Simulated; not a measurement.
# SiF4···H2O: what the fields show

The calculation's input:

```
crystal:
  periodic: [false, false, false]
  atoms:
    - {symbol: Si, position_ang: [-0.945035, -0.478494, -0.261124]}
    - {symbol: F, position_ang: [-0.356667, -1.138160, 1.032878]}
    - {symbol: F, position_ang: [0.043628, -0.559407, -1.474322]}
    - {symbol: F, position_ang: [-2.188910, -1.351948, -0.660671]}
    - {symbol: F, position_ang: [-1.478518, 0.966856, -0.013991]}
    - {symbol: H, position_ang: [1.705492, 0.609774, 1.207536]}
    - {symbol: O, position_ang: [1.282413, 0.993975, 0.435578]}
    - {symbol: H, position_ang: [1.937497, 0.957302, -0.265885]}
basis:
  gaussian: {orbitals: def2-TZVPP}
hamiltonian: {xc: pbe0, dispersion: d4}
output: {orbitals: {seedname: orbitals}}
```

Command:

```sh
dft run in.yaml --threads 8 --pin off --events-out ev --progress --plain --max-ram 19148MiB
```

The reactant side of a reaction path; geometry: PBE0-D4/def2-TZVP.

Level of theory: RKS PBE0-D4/def2-TZVPP.

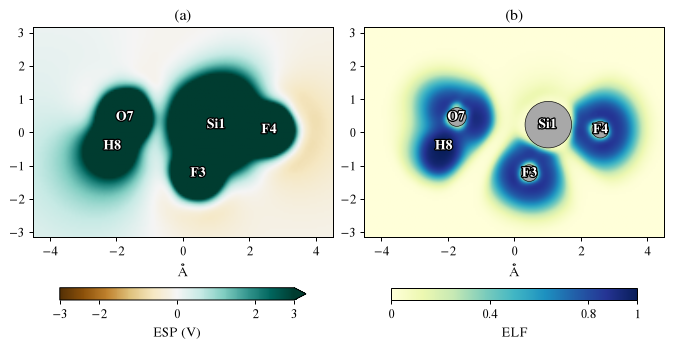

Figure 1. (a) molecular electrostatic potential; (b) ELF on the plane of atoms F3, Si1 and F4. Grey discs cover the atomic cores in the ELF map.

### Interpret the plot.

The plane passes through Si, F, O and H nuclei. Si1···O7 (2.76 Å): the ELF is about 0.05 at the midpoint. Si–F (1.57 Å): the ELF peaks at about 0.85 in the valence shell of F, 0.5 Å from its nucleus, and is about 0.50 at the midpoint. O–H (0.96 Å): the ELF climbs to about 1 towards the hydrogen, as it does in any bond to H: an ordinary covalent bond to hydrogen. The ELF also peaks beside F3 and F4, away from the bonds: lone-pair regions. Outside the dense part of the complex the potential is most negative (−0.7 V) near F4.

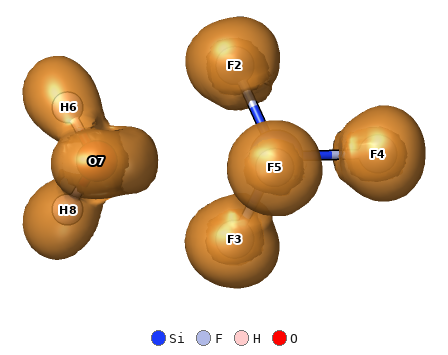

Figure 2. Isosurface of the ELF at 0.8 (orange), seen across its widest extent. Only the valence region is drawn (cores and ρ < 0.01 e/Å³ removed).

### Identify the bonds, lone pairs and shells in this picture.

The ELF exceeds this value in four regions wrapped around F (its lone pairs, merged into a ring or cap) and one joined region spread over several atoms (H, O), in which their bonds and any lone pairs are merged. Profiles from the grid: Si–F (1.56 Å): the ELF peaks at about 0.85 in the valence shell of F, 0.6 Å from its nucleus, and is about 0.50 at the midpoint.

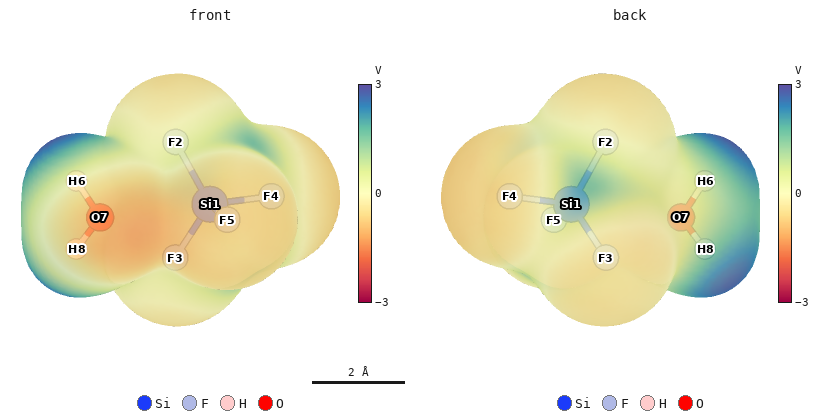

Figure 3. The electrostatic potential painted on the density surface at 0.002 e/bohr³, seen from the front and from behind; red is negative and blue positive.

### Where is the surface potential most negative and most positive?

The most negative region (about −1.3 V) lies over O7, the most positive (about +2.8 V) over H6 and H8. O7 is a likely acceptor of a hydrogen bond.

The PBE0-D4/def2-TZVPP run behind this (8 atoms in its input) needed 1.4 s of wall time on 8 threads of Arm Neoverse V1. The host was shared, and the program was a development build.
